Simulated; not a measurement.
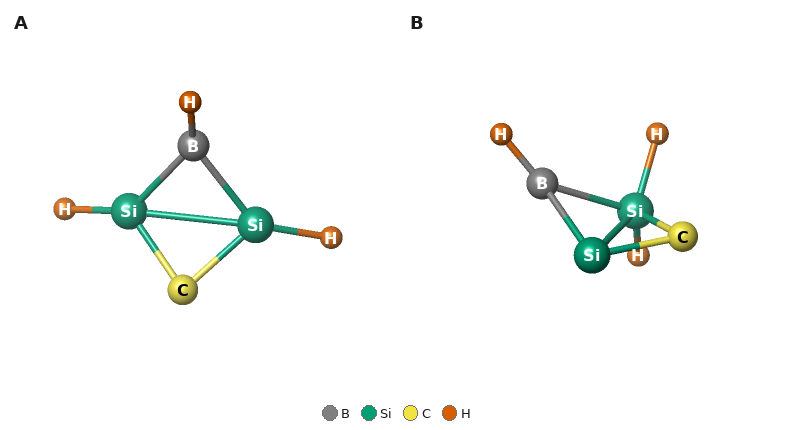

2 stationary structures of one formula. Geometries: PBE0-D4/def2-TZVP. Electronic energies: RHF-CCSD(T) (frozen core)/def2-TZVPP, without zero-point energy. No frequency run is at hand to confirm each as a minimum. Each is one conformer, not always the lowest.

### Which is lowest in energy, and by how much?

A is lowest (Cs); B lies 0.728 eV above it (C1).

Give E(B) − E(A) in eV at these levels too: ωB97M-V/def2-TZVPP; B3LYP-D4/def2-TZVPP; r2SCAN-D4/def2-TZVPP; PBE0-D4/def2-TZVPP; PBE0-D4/def2-TZVP; PBE-D4/def2-TZVPP; RHF-CCSD(T) (frozen core)/def2-TZVPP.

```
                               level  E(B) − E(A) (eV)
                  ωB97M-V/def2-TZVPP            +0.892
                 B3LYP-D4/def2-TZVPP            +0.784
                r2SCAN-D4/def2-TZVPP            +0.757
                  PBE0-D4/def2-TZVPP            +0.853
                   PBE0-D4/def2-TZVP            +0.852
                   PBE-D4/def2-TZVPP            +0.668
RHF-CCSD(T) (frozen core)/def2-TZVPP            +0.728
```

Timing: 14 timed runs behind this (inputs of 7 atoms) took 2.4 to 43 s of wall time each (median 5.5 s), on 2 threads of Arm Neoverse V1. For example: PBE-D4/def2-TZVPP (2 runs), 2.4 to 2.5 s each; CCSD(T)/def2-TZVPP (2 runs), 38 to 43 s each. This isn't a like-for-like benchmark. The hosts were shared, and the program was a development build.
